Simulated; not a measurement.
## Molecular dynamics, with input and output: ZrHBrClF3 (part 1 of 3)

- system: ZrHBrClF3
- method: RKS B3LYP-D4/def2-SVP

It belongs to a series of runs on one base structure; here: dynamics from the highest image of the converged band.

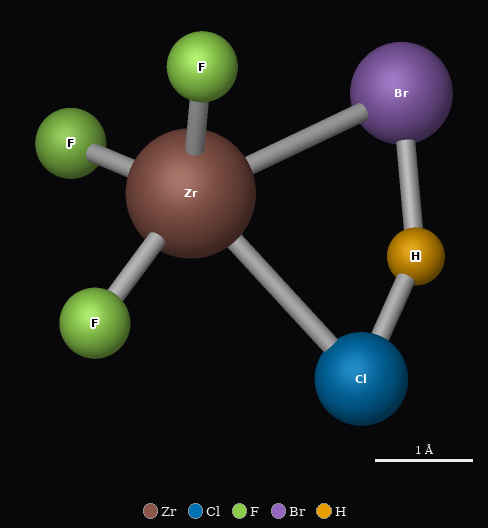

The structure as given in the input (ball-and-stick view, seen at a tilt). Sticks mark near contacts.

### The input
```yaml
crystal:
  periodic: [false, false, false]
  atoms:
    - { symbol: Zr, position_ang: [-0.32652, 0.0, 0.006911] }
    - { symbol: Cl, position_ang: [0.043322, 0.0, 2.610804] }
    - { symbol: F, position_ang: [1.571212, 0.0, -0.059047] }
    - { symbol: F, position_ang: [-0.708285, 1.554949, -0.996854] }
    - { symbol: F, position_ang: [-0.708285, -1.554949, -0.996854] }
    - { symbol: Br, position_ang: [-2.831321, 0.0, 1.255539] }
    - { symbol: H, position_ang: [-1.473723, 0.0, 2.3572] }
basis:
  gaussian: { orbitals: def2-SVP }
hamiltonian:
  xc: b3lyp
  dispersion: d4
md:
  timestep: 0.5
  n_steps: 200
  ensemble: nve
  temperature: 100.0
  initial_velocities: maxwell_boltzmann
  seed: 2617
```

Hardware: 4 threads of Arm Neoverse V2, 24 GiB of memory available, shared host.

Command:
```bash
dft run input.yaml --threads 4 --pin off --max-ram 5120MiB --backend cpu --events-out ev --progress --plain --runs-dir out
```

### Output
```
Engine: dft, aarch64-unknown-linux-gnu
Functional definition: B3LYP
  parameter a0 = 0.2
  parameter ax = 0.72
  parameter ac = 0.81
  exchange = (1 - a0 - ax)*slater_x + ax*b88_x + a0*exact_x
  correlation = (1 - ac)*vwn_rpa_c + ac*lyp_c
1321 factors; integrals over basis functions are off by at most 3.1e-4 eV
mean field evaluation 1: about -92001.4480 eV, gradient 6.3e1 eV
mean field evaluation 2: about -91946.4532 eV, gradient 2.0e2 eV
mean field evaluation 4: about -92008.0078 eV, gradient 5.7e0 eV
mean field evaluation 8: about -92008.1179 eV, gradient 5.1e-1 eV
mean field evaluation 16: about -92008.1185 eV, gradient 2.9e-5 eV
mean field -92008.11847731 eV, -3381.2359886986 hartree, gradient 2.5e-5 eV, S^2 0.000000; 0 other end points of the search recorded, 0 dependent functions left out
the calculation of the forces begins
reference -92008.11880021 eV, -3381.2360005648 hartree; 46, 46 occupied and 82, 82 virtual orbitals, 1321 factors
md step     0: t =     0.00 fs  T =   100.0 K  F+E_penalty+E_count = -92008.46785432 eV  E_kin = 0.064630 eV  conserved = -92008.40322432 eV  (30 SCF iters)
these checks for a lower state are left out or cut short: starts, cluster_reference, orbital_swaps, neighbouring_geometries, increment
1321 factors; integrals over basis functions are off by at most 3.1e-4 eV
mean field -92008.11831701 eV, -3381.2359828077 hartree, gradient 1.9e-5 eV, S^2 0.000000; 0 other end points of the search recorded, 0 dependent functions left out
the calculation of the forces begins
reference -92008.11863987 eV, -3381.2359946726 hartree; 46, 46 occupied and 82, 82 virtual orbitals, 1321 factors
md step     1: t =     0.50 fs  T =    99.8 K  F+E_penalty+E_count = -92008.46774251 eV  E_kin = 0.064518 eV  conserved = -92008.40322407 eV  (25 SCF iters, 3 dispersion substeps)
[... from here on the SCF iterations and repeated set-up lines of each step are left out, up to the last step ...]
md step     2: t =     1.00 fs  T =    99.3 K  F+E_penalty+E_count = -92008.46739415 eV  E_kin = 0.064171 eV  conserved = -92008.40322345 eV  (25 SCF iters, 3 dispersion substeps)
md step     3: t =     1.50 fs  T =    98.4 K  F+E_penalty+E_count = -92008.46681876 eV  E_kin = 0.063596 eV  conserved = -92008.40322250 eV  (25 SCF iters, 3 dispersion substeps)
md step     4: t =     2.00 fs  T =    97.2 K  F+E_penalty+E_count = -92008.46603121 eV  E_kin = 0.062810 eV  conserved = -92008.40322125 eV  (26 SCF iters, 3 dispersion substeps)
md step     5: t =     2.50 fs  T =    95.7 K  F+E_penalty+E_count = -92008.46505119 eV  E_kin = 0.061831 eV  conserved = -92008.40321974 eV  (26 SCF iters, 3 dispersion substeps)
md step     6: t =     3.00 fs  T =    93.9 K  F+E_penalty+E_count = -92008.46390267 eV  E_kin = 0.060685 eV  conserved = -92008.40321810 eV  (25 SCF iters, 3 dispersion substeps)
md step     7: t =     3.50 fs  T =    91.9 K  F+E_penalty+E_count = -92008.46261272 eV  E_kin = 0.059396 eV  conserved = -92008.40321623 eV  (25 SCF iters, 3 dispersion substeps)
md step     8: t =     4.00 fs  T =    89.7 K  F+E_penalty+E_count = -92008.46121113 eV  E_kin = 0.057997 eV  conserved = -92008.40321426 eV  (25 SCF iters, 3 dispersion substeps)
md step     9: t =     4.50 fs  T =    87.4 K  F+E_penalty+E_count = -92008.45972913 eV  E_kin = 0.056517 eV  conserved = -92008.40321226 eV  (26 SCF iters, 3 dispersion substeps)
md step    10: t =     5.00 fs  T =    85.1 K  F+E_penalty+E_count = -92008.45819821 eV  E_kin = 0.054988 eV  conserved = -92008.40321019 eV  (26 SCF iters, 3 dispersion substeps)
md step    11: t =     5.50 fs  T =    82.7 K  F+E_penalty+E_count = -92008.45664967 eV  E_kin = 0.053441 eV  conserved = -92008.40320831 eV  (25 SCF iters, 3 dispersion substeps)
md step    12: t =     6.00 fs  T =    80.3 K  F+E_penalty+E_count = -92008.45511274 eV  E_kin = 0.051906 eV  conserved = -92008.40320642 eV  (26 SCF iters, 3 dispersion substeps)
md step    13: t =     6.50 fs  T =    78.0 K  F+E_penalty+E_count = -92008.45361482 eV  E_kin = 0.050410 eV  conserved = -92008.40320494 eV  (25 SCF iters, 3 dispersion substeps)
md step    14: t =     7.00 fs  T =    75.8 K  F+E_penalty+E_count = -92008.45217948 eV  E_kin = 0.048976 eV  conserved = -92008.40320369 eV  (25 SCF iters, 3 dispersion substeps)
md step    15: t =     7.50 fs  T =    73.7 K  F+E_penalty+E_count = -92008.45082603 eV  E_kin = 0.047624 eV  conserved = -92008.40320212 eV  (25 SCF iters, 3 dispersion substeps)
md step    16: t =     8.00 fs  T =    71.7 K  F+E_penalty+E_count = -92008.44957132 eV  E_kin = 0.046370 eV  conserved = -92008.40320147 eV  (26 SCF iters, 3 dispersion substeps)
md step    17: t =     8.50 fs  T =    70.0 K  F+E_penalty+E_count = -92008.44842573 eV  E_kin = 0.045225 eV  conserved = -92008.40320108 eV  (25 SCF iters, 3 dispersion substeps)
md step    18: t =     9.00 fs  T =    68.4 K  F+E_penalty+E_count = -92008.44739587 eV  E_kin = 0.044195 eV  conserved = -92008.40320096 eV  (26 SCF iters, 3 dispersion substeps)
md step    19: t =     9.50 fs  T =    67.0 K  F+E_penalty+E_count = -92008.44648403 eV  E_kin = 0.043283 eV  conserved = -92008.40320108 eV  (25 SCF iters, 3 dispersion substeps)
md step    20: t =    10.00 fs  T =    65.7 K  F+E_penalty+E_count = -92008.44568872 eV  E_kin = 0.042487 eV  conserved = -92008.40320140 eV  (26 SCF iters, 3 dispersion substeps)
md step    21: t =    10.50 fs  T =    64.7 K  F+E_penalty+E_count = -92008.44500521 eV  E_kin = 0.041803 eV  conserved = -92008.40320187 eV  (26 SCF iters, 3 dispersion substeps)
md step    22: t =    11.00 fs  T =    63.8 K  F+E_penalty+E_count = -92008.44442638 eV  E_kin = 0.041224 eV  conserved = -92008.40320244 eV  (27 SCF iters, 3 dispersion substeps)
md step    23: t =    11.50 fs  T =    63.0 K  F+E_penalty+E_count = -92008.44394347 eV  E_kin = 0.040740 eV  conserved = -92008.40320306 eV  (30 SCF iters, 3 dispersion substeps)
md step    24: t =    12.00 fs  T =    62.4 K  F+E_penalty+E_count = -92008.44354697 eV  E_kin = 0.040343 eV  conserved = -92008.40320368 eV  (26 SCF iters, 3 dispersion substeps)
md step    25: t =    12.50 fs  T =    61.9 K  F+E_penalty+E_count = -92008.44322736 eV  E_kin = 0.040023 eV  conserved = -92008.40320425 eV  (26 SCF iters, 3 dispersion substeps)
md step    26: t =    13.00 fs  T =    61.5 K  F+E_penalty+E_count = -92008.44297579 eV  E_kin = 0.039771 eV  conserved = -92008.40320475 eV  (25 SCF iters, 3 dispersion substeps)
md step    27: t =    13.50 fs  T =    61.2 K  F+E_penalty+E_count = -92008.44278447 eV  E_kin = 0.039579 eV  conserved = -92008.40320517 eV  (26 SCF iters, 3 dispersion substeps)
md step    28: t =    14.00 fs  T =    61.0 K  F+E_penalty+E_count = -92008.44264691 eV  E_kin = 0.039441 eV  conserved = -92008.40320550 eV  (25 SCF iters, 3 dispersion substeps)
md step    29: t =    14.50 fs  T =    60.9 K  F+E_penalty+E_count = -92008.44255789 eV  E_kin = 0.039352 eV  conserved = -92008.40320576 eV  (26 SCF iters, 3 dispersion substeps)
md step    30: t =    15.00 fs  T =    60.8 K  F+E_penalty+E_count = -92008.44251320 eV  E_kin = 0.039307 eV  conserved = -92008.40320609 eV  (25 SCF iters, 3 dispersion substeps)
md step    31: t =    15.50 fs  T =    60.8 K  F+E_penalty+E_count = -92008.44250946 eV  E_kin = 0.039303 eV  conserved = -92008.40320692 eV  (25 SCF iters, 3 dispersion substeps)
md step    32: t =    16.00 fs  T =    60.9 K  F+E_penalty+E_count = -92008.44254161 eV  E_kin = 0.039334 eV  conserved = -92008.40320722 eV  (25 SCF iters, 3 dispersion substeps)
md step    33: t =    16.50 fs  T =    61.0 K  F+E_penalty+E_count = -92008.44260541 eV  E_kin = 0.039398 eV  conserved = -92008.40320762 eV  (25 SCF iters, 3 dispersion substeps)
md step    34: t =    17.00 fs  T =    61.1 K  F+E_penalty+E_count = -92008.44269453 eV  E_kin = 0.039486 eV  conserved = -92008.40320808 eV  (24 SCF iters, 3 dispersion substeps)
md step    35: t =    17.50 fs  T =    61.3 K  F+E_penalty+E_count = -92008.44280077 eV  E_kin = 0.039592 eV  conserved = -92008.40320868 eV  (25 SCF iters, 3 dispersion substeps)
md step    36: t =    18.00 fs  T =    61.4 K  F+E_penalty+E_count = -92008.44291379 eV  E_kin = 0.039704 eV  conserved = -92008.40320950 eV  (25 SCF iters, 3 dispersion substeps)
md step    37: t =    18.50 fs  T =    61.6 K  F+E_penalty+E_count = -92008.44302074 eV  E_kin = 0.039810 eV  conserved = -92008.40321047 eV  (25 SCF iters, 3 dispersion substeps)
md step    38: t =    19.00 fs  T =    61.7 K  F+E_penalty+E_count = -92008.44310691 eV  E_kin = 0.039895 eV  conserved = -92008.40321153 eV  (25 SCF iters, 3 dispersion substeps)
md step    39: t =    19.50 fs  T =    61.8 K  F+E_penalty+E_count = -92008.44315602 eV  E_kin = 0.039943 eV  conserved = -92008.40321264 eV  (25 SCF iters, 3 dispersion substeps)
md step    40: t =    20.00 fs  T =    61.8 K  F+E_penalty+E_count = -92008.44315106 eV  E_kin = 0.039937 eV  conserved = -92008.40321375 eV  (25 SCF iters, 3 dispersion substeps)
md step    41: t =    20.50 fs  T =    61.7 K  F+E_penalty+E_count = -92008.44307508 eV  E_kin = 0.039860 eV  conserved = -92008.40321479 eV  (25 SCF iters, 3 dispersion substeps)
md step    42: t =    21.00 fs  T =    61.4 K  F+E_penalty+E_count = -92008.44291225 eV  E_kin = 0.039696 eV  conserved = -92008.40321575 eV  (25 SCF iters, 3 dispersion substeps)
md step    43: t =    21.50 fs  T =    61.0 K  F+E_penalty+E_count = -92008.44264849 eV  E_kin = 0.039432 eV  conserved = -92008.40321648 eV  (25 SCF iters, 3 dispersion substeps)
md step    44: t =    22.00 fs  T =    60.4 K  F+E_penalty+E_count = -92008.44227274 eV  E_kin = 0.039056 eV  conserved = -92008.40321699 eV  (25 SCF iters, 3 dispersion substeps)
md step    45: t =    22.50 fs  T =    59.7 K  F+E_penalty+E_count = -92008.44177740 eV  E_kin = 0.038560 eV  conserved = -92008.40321722 eV  (25 SCF iters, 3 dispersion substeps)
md step    46: t =    23.00 fs  T =    58.7 K  F+E_penalty+E_count = -92008.44115899 eV  E_kin = 0.037942 eV  conserved = -92008.40321718 eV  (25 SCF iters, 3 dispersion substeps)
md step    47: t =    23.50 fs  T =    57.6 K  F+E_penalty+E_count = -92008.44041827 eV  E_kin = 0.037202 eV  conserved = -92008.40321666 eV  (30 SCF iters, 3 dispersion substeps)
md step    48: t =    24.00 fs  T =    56.2 K  F+E_penalty+E_count = -92008.43956101 eV  E_kin = 0.036345 eV  conserved = -92008.40321589 eV  (25 SCF iters, 3 dispersion substeps)
md step    49: t =    24.50 fs  T =    54.7 K  F+E_penalty+E_count = -92008.43859742 eV  E_kin = 0.035382 eV  conserved = -92008.40321499 eV  (25 SCF iters, 3 dispersion substeps)
md step    50: t =    25.00 fs  T =    53.1 K  F+E_penalty+E_count = -92008.43754167 eV  E_kin = 0.034328 eV  conserved = -92008.40321376 eV  (25 SCF iters, 3 dispersion substeps)
md step    51: t =    25.50 fs  T =    51.4 K  F+E_penalty+E_count = -92008.43641213 eV  E_kin = 0.033200 eV  conserved = -92008.40321237 eV  (25 SCF iters, 3 dispersion substeps)
md step    52: t =    26.00 fs  T =    49.5 K  F+E_penalty+E_count = -92008.43523042 eV  E_kin = 0.032019 eV  conserved = -92008.40321094 eV  (25 SCF iters, 3 dispersion substeps)
md step    53: t =    26.50 fs  T =    47.7 K  F+E_penalty+E_count = -92008.43402040 eV  E_kin = 0.030811 eV  conserved = -92008.40320931 eV  (25 SCF iters, 3 dispersion substeps)
md step    54: t =    27.00 fs  T =    45.8 K  F+E_penalty+E_count = -92008.43280791 eV  E_kin = 0.029600 eV  conserved = -92008.40320762 eV  (25 SCF iters, 3 dispersion substeps)
md step    55: t =    27.50 fs  T =    44.0 K  F+E_penalty+E_count = -92008.43161948 eV  E_kin = 0.028414 eV  conserved = -92008.40320596 eV  (25 SCF iters, 3 dispersion substeps)
md step    56: t =    28.00 fs  T =    42.2 K  F+E_penalty+E_count = -92008.43048139 eV  E_kin = 0.027277 eV  conserved = -92008.40320437 eV  (25 SCF iters, 3 dispersion substeps)
md step    57: t =    28.50 fs  T =    40.6 K  F+E_penalty+E_count = -92008.42941875 eV  E_kin = 0.026216 eV  conserved = -92008.40320291 eV  (25 SCF iters, 3 dispersion substeps)
md step    58: t =    29.00 fs  T =    39.1 K  F+E_penalty+E_count = -92008.42845456 eV  E_kin = 0.025253 eV  conserved = -92008.40320163 eV  (25 SCF iters, 3 dispersion substeps)
md step    59: t =    29.50 fs  T =    37.8 K  F+E_penalty+E_count = -92008.42760886 eV  E_kin = 0.024408 eV  conserved = -92008.40320059 eV  (25 SCF iters, 3 dispersion substeps)
md step    60: t =    30.00 fs  T =    36.7 K  F+E_penalty+E_count = -92008.42689812 eV  E_kin = 0.023698 eV  conserved = -92008.40319980 eV  (24 SCF iters, 3 dispersion substeps)
md step    61: t =    30.50 fs  T =    35.8 K  F+E_penalty+E_count = -92008.42633474 eV  E_kin = 0.023135 eV  conserved = -92008.40319930 eV  (24 SCF iters, 3 dispersion substeps)
md step    62: t =    31.00 fs  T =    35.2 K  F+E_penalty+E_count = -92008.42592684 eV  E_kin = 0.022728 eV  conserved = -92008.40319906 eV  (25 SCF iters, 3 dispersion substeps)
md step    63: t =    31.50 fs  T =    34.8 K  F+E_penalty+E_count = -92008.42567826 eV  E_kin = 0.022479 eV  conserved = -92008.40319907 eV  (25 SCF iters, 3 dispersion substeps)
md step    64: t =    32.00 fs  T =    34.6 K  F+E_penalty+E_count = -92008.42558886 eV  E_kin = 0.022390 eV  conserved = -92008.40319934 eV  (22 SCF iters, 3 dispersion substeps)
md step    65: t =    32.50 fs  T =    34.7 K  F+E_penalty+E_count = -92008.42565499 eV  E_kin = 0.022455 eV  conserved = -92008.40319979 eV  (25 SCF iters, 3 dispersion substeps)
md step    66: t =    33.00 fs  T =    35.1 K  F+E_penalty+E_count = -92008.42587016 eV  E_kin = 0.022670 eV  conserved = -92008.40320033 eV  (25 SCF iters, 3 dispersion substeps)
md step    67: t =    33.50 fs  T =    35.6 K  F+E_penalty+E_count = -92008.42622582 eV  E_kin = 0.023025 eV  conserved = -92008.40320094 eV  (25 SCF iters, 3 dispersion substeps)
md step    68: t =    34.00 fs  T =    36.4 K  F+E_penalty+E_count = -92008.42671218 eV  E_kin = 0.023511 eV  conserved = -92008.40320156 eV  (26 SCF iters, 3 dispersion substeps)
md step    69: t =    34.50 fs  T =    37.3 K  F+E_penalty+E_count = -92008.42731903 eV  E_kin = 0.024117 eV  conserved = -92008.40320216 eV  (25 SCF iters, 3 dispersion substeps)
md step    70: t =    35.00 fs  T =    38.4 K  F+E_penalty+E_count = -92008.42803623 eV  E_kin = 0.024834 eV  conserved = -92008.40320248 eV  (26 SCF iters, 3 dispersion substeps)
md step    71: t =    35.50 fs  T =    39.7 K  F+E_penalty+E_count = -92008.42885505 eV  E_kin = 0.025652 eV  conserved = -92008.40320292 eV  (25 SCF iters, 3 dispersion substeps)
md step    72: t =    36.00 fs  T =    41.1 K  F+E_penalty+E_count = -92008.42976732 eV  E_kin = 0.026564 eV  conserved = -92008.40320330 eV  (30 SCF iters, 3 dispersion substeps)
md step    73: t =    36.50 fs  T =    42.6 K  F+E_penalty+E_count = -92008.43076626 eV  E_kin = 0.027563 eV  conserved = -92008.40320360 eV  (25 SCF iters, 3 dispersion substeps)
md step    74: t =    37.00 fs  T =    44.3 K  F+E_penalty+E_count = -92008.43184618 eV  E_kin = 0.028642 eV  conserved = -92008.40320390 eV  (26 SCF iters, 3 dispersion substeps)
md step    75: t =    37.50 fs  T =    46.1 K  F+E_penalty+E_count = -92008.43300206 eV  E_kin = 0.029798 eV  conserved = -92008.40320426 eV  (26 SCF iters, 3 dispersion substeps)
md step    76: t =    38.00 fs  T =    48.0 K  F+E_penalty+E_count = -92008.43422875 eV  E_kin = 0.031024 eV  conserved = -92008.40320472 eV  (26 SCF iters, 3 dispersion substeps)
md step    77: t =    38.50 fs  T =    50.0 K  F+E_penalty+E_count = -92008.43552008 eV  E_kin = 0.032315 eV  conserved = -92008.40320513 eV  (26 SCF iters, 3 dispersion substeps)
md step    78: t =    39.00 fs  T =    52.1 K  F+E_penalty+E_count = -92008.43686843 eV  E_kin = 0.033663 eV  conserved = -92008.40320574 eV  (26 SCF iters, 3 dispersion substeps)
md step    79: t =    39.50 fs  T =    54.2 K  F+E_penalty+E_count = -92008.43826309 eV  E_kin = 0.035056 eV  conserved = -92008.40320664 eV  (25 SCF iters, 3 dispersion substeps)
md step    80: t =    40.00 fs  T =    56.4 K  F+E_penalty+E_count = -92008.43968933 eV  E_kin = 0.036481 eV  conserved = -92008.40320789 eV  (25 SCF iters, 3 dispersion substeps)
md step    81: t =    40.50 fs  T =    58.7 K  F+E_penalty+E_count = -92008.44112745 eV  E_kin = 0.037918 eV  conserved = -92008.40320950 eV  (25 SCF iters, 3 dispersion substeps)
md step    82: t =    41.00 fs  T =    60.9 K  F+E_penalty+E_count = -92008.44255237 eV  E_kin = 0.039341 eV  conserved = -92008.40321175 eV  (25 SCF iters, 3 dispersion substeps)
md step    83: t =    41.50 fs  T =    63.0 K  F+E_penalty+E_count = -92008.44393236 eV  E_kin = 0.040718 eV  conserved = -92008.40321432 eV  (25 SCF iters, 3 dispersion substeps)
md step    84: t =    42.00 fs  T =    65.0 K  F+E_penalty+E_count = -92008.44523022 eV  E_kin = 0.042013 eV  conserved = -92008.40321730 eV  (26 SCF iters, 3 dispersion substeps)
md step    85: t =    42.50 fs  T =    66.8 K  F+E_penalty+E_count = -92008.44640354 eV  E_kin = 0.043183 eV  conserved = -92008.40322059 eV  (25 SCF iters, 3 dispersion substeps)
md step    86: t =    43.00 fs  T =    68.4 K  F+E_penalty+E_count = -92008.44740596 eV  E_kin = 0.044183 eV  conserved = -92008.40322339 eV  (26 SCF iters, 3 dispersion substeps)
md step    87: t =    43.50 fs  T =    69.6 K  F+E_penalty+E_count = -92008.44819244 eV  E_kin = 0.044966 eV  conserved = -92008.40322679 eV  (26 SCF iters, 3 dispersion substeps)
md step    88: t =    44.00 fs  T =    70.4 K  F+E_penalty+E_count = -92008.44871897 eV  E_kin = 0.045489 eV  conserved = -92008.40322968 eV  (25 SCF iters, 3 dispersion substeps)
md step    89: t =    44.50 fs  T =    70.7 K  F+E_penalty+E_count = -92008.44895064 eV  E_kin = 0.045719 eV  conserved = -92008.40323173 eV  (25 SCF iters, 3 dispersion substeps)
md step    90: t =    45.00 fs  T =    70.6 K  F+E_penalty+E_count = -92008.44886642 eV  E_kin = 0.045634 eV  conserved = -92008.40323255 eV  (25 SCF iters, 3 dispersion substeps)
md step    91: t =    45.50 fs  T =    70.0 K  F+E_penalty+E_count = -92008.44846563 eV  E_kin = 0.045234 eV  conserved = -92008.40323212 eV  (26 SCF iters, 3 dispersion substeps)
md step    92: t =    46.00 fs  T =    68.9 K  F+E_penalty+E_count = -92008.44777166 eV  E_kin = 0.044542 eV  conserved = -92008.40322927 eV  (26 SCF iters, 3 dispersion substeps)
md step    93: t =    46.50 fs  T =    67.5 K  F+E_penalty+E_count = -92008.44683863 eV  E_kin = 0.043614 eV  conserved = -92008.40322466 eV  (26 SCF iters, 3 dispersion substeps)
md step    94: t =    47.00 fs  T =    65.8 K  F+E_penalty+E_count = -92008.44574974 eV  E_kin = 0.042532 eV  conserved = -92008.40321823 eV  (25 SCF iters, 3 dispersion substeps)
md step    95: t =    47.50 fs  T =    64.1 K  F+E_penalty+E_count = -92008.44461520 eV  E_kin = 0.041405 eV  conserved = -92008.40321047 eV  (27 SCF iters, 3 dispersion substeps)
md step    96: t =    48.00 fs  T =    62.5 K  F+E_penalty+E_count = -92008.44356402 eV  E_kin = 0.040362 eV  conserved = -92008.40320218 eV  (31 SCF iters, 3 dispersion substeps)
md step    97: t =    48.50 fs  T =    61.2 K  F+E_penalty+E_count = -92008.44273152 eV  E_kin = 0.039537 eV  conserved = -92008.40319438 eV  (26 SCF iters, 3 dispersion substeps)
md step    98: t =    49.00 fs  T =    60.4 K  F+E_penalty+E_count = -92008.44224346 eV  E_kin = 0.039055 eV  conserved = -92008.40318816 eV  (25 SCF iters, 3 dispersion substeps)
md step    99: t =    49.50 fs  T =    60.4 K  F+E_penalty+E_count = -92008.44219913 eV  E_kin = 0.039015 eV  conserved = -92008.40318449 eV  (26 SCF iters, 3 dispersion substeps)
md step   100: t =    50.00 fs  T =    61.1 K  F+E_penalty+E_count = -92008.44265659 eV  E_kin = 0.039472 eV  conserved = -92008.40318413 eV  (26 SCF iters, 3 dispersion substeps)
md step   101: t =    50.50 fs  T =    62.6 K  F+E_penalty+E_count = -92008.44362278 eV  E_kin = 0.040435 eV  conserved = -92008.40318740 eV  (25 SCF iters, 3 dispersion substeps)
md step   102: t =    51.00 fs  T =    64.8 K  F+E_penalty+E_count = -92008.44505013 eV  E_kin = 0.041857 eV  conserved = -92008.40319344 eV  (26 SCF iters, 3 dispersion substeps)
```

Run time: the B3LYP-D4/def2-SVP dynamics run behind this (7 atoms in its input) needed 8.8 min of wall time on 4 threads of Arm Neoverse V2. The machine was shared with other jobs. The program was a development build.
